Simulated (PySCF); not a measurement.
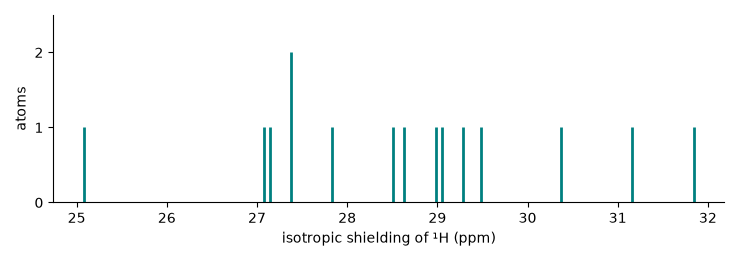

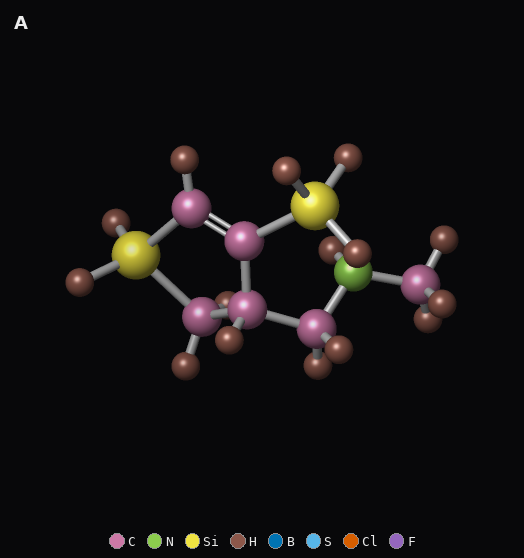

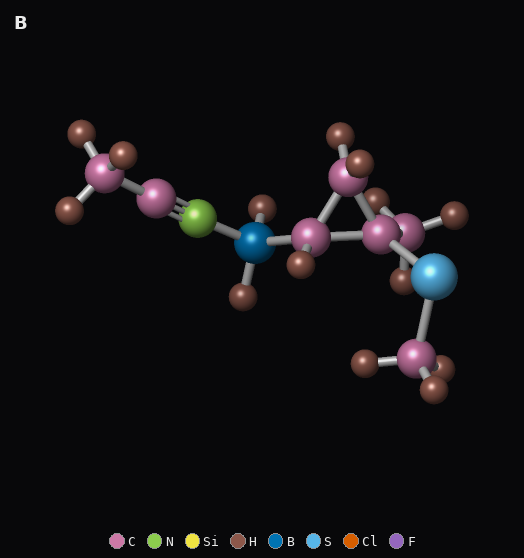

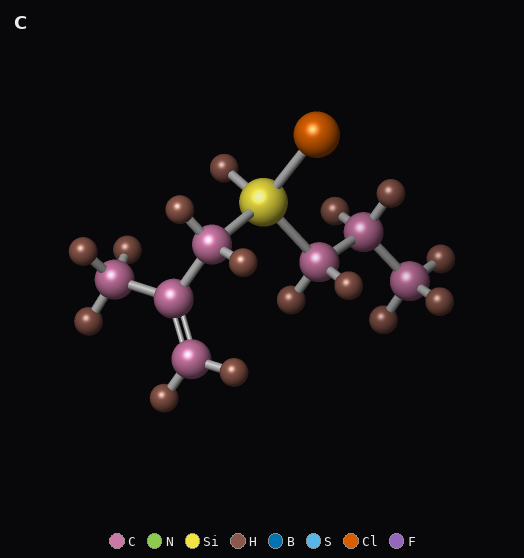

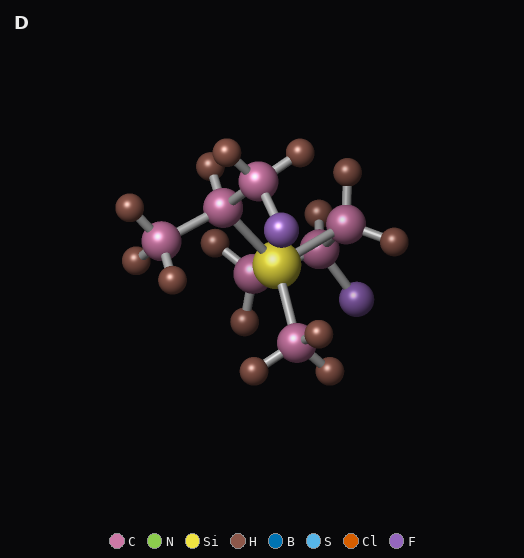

The sticks are computed shieldings of one of the molecules, for one fixed geometry (GFN2-xTB) with near-equal lines merged to their mean. Low shielding means a high chemical shift. Method: GIAO PBE0/pcSseg-1 NMR shielding, non-relativistic, gas phase (PySCF 2.14.0).

Question: Match the spectrum to a structure.

Answer: A, `CNC[C@@H]1C[SiH2]C=C1[SiH3]`. Its 15 H atoms give lines at 25.08, 27.08, 27.15, 27.38 (2 atoms), 27.84, 28.51, 28.64, 28.98, 29.05, 29.28, 29.49, 30.37, 31.16, 31.84 ppm.

The geometry is semi-empirical. Around B, Si such bond lengths and angles can be off by a tenth of an ångström or more and by several degrees, and values that hang on the shape move with them.

Cost: 4 timed runs behind this (PBE0/pcSseg-1 NMR shielding; inputs of 24 atoms) needed 1.8 to 2.8 min of wall time each, on one thread of AMD EPYC. The hosts were shared with other jobs.
